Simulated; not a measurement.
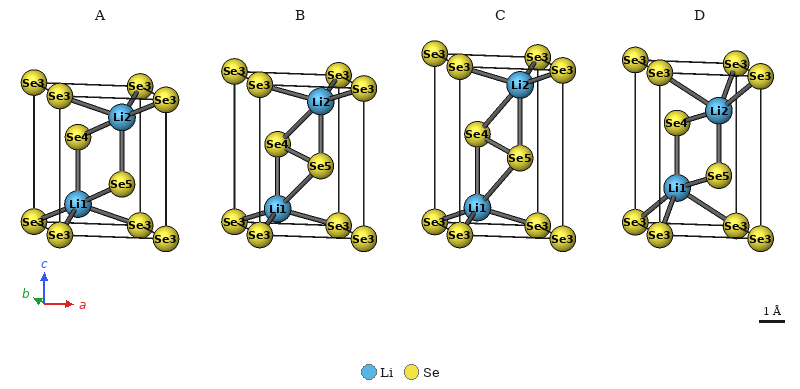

4 geometries from one relaxation of solid Li$_{2}$Se$_{3}$ (built on the A-type sesquioxide_164 type) (coarse preliminary run), in shuffled order. The picture is a ball-and-stick view of the cell of the calculation, seen slightly off an axis.

Case: A-type sesquioxide type (P-3m1, No. 164).

Method: DFT PBE, scalar-relativistic, plane waves, PAW. Settings: plane-wave cutoff 420 eV; k-point mesh 6 × 6 × 4; occupations gaussian; smearing width 0.1 eV; no spin polarisation; cell and atoms relaxed; force threshold 0.04 eV/Å; at most 70 steps.

### Order the frames from highest to lowest energy.

D, A, B, C. They are steps 0, 5, 12, 17, at +0.955 eV per cell of the calculation, +0.603 eV per cell of the calculation, +0.123 eV per cell of the calculation relative to the last. The largest moves relative to the cell, 0.85 Å, are those of Li1 and Li2. Li2 goes along +c. By element the largest moves are Li 0.85 Å, Se 0.62 Å. The volume changes by +8.2 %, with a = b 4.207 → 4.298 Å (+2.2 %), c 6.546 → 6.789 Å (+3.7 %). Some distances before and after: Li1–Se5 2.533 → 3.328 Å, Se4–Se5 3.083 → 2.589 Å, Li1–Se4 2.618 → 2.955 Å, Li1–Se3 2.911 → 2.610 Å. Bond angles that change, for instance: Li1–Se3–Li1 92.6° → 110.9°, Li1–Se3–Li2 87.4° → 69.1°, Se3–Li1–Se3 92.6° → 110.9°. The space group stays P-3m1 (No. 164). After 15 accepted moves (17 points after the start) the energy has fallen by 0.955 eV per cell of the calculation. Largest force component: 0.58 eV/Å at the start, 0.039 eV/Å at the end. The pressure goes from −0.69 to −0.04 GPa. The line search rejected the trial step at point 7 of the run, counted from 0. At 1 point the geometry stayed and the basis and grid were re-selected for the new cell (energy shift of 0.2 meV per cell of the calculation at most each time). Cost: 85 s on 1 thread of Arm Neoverse V2 (shared host), peak memory 0.39 GiB.
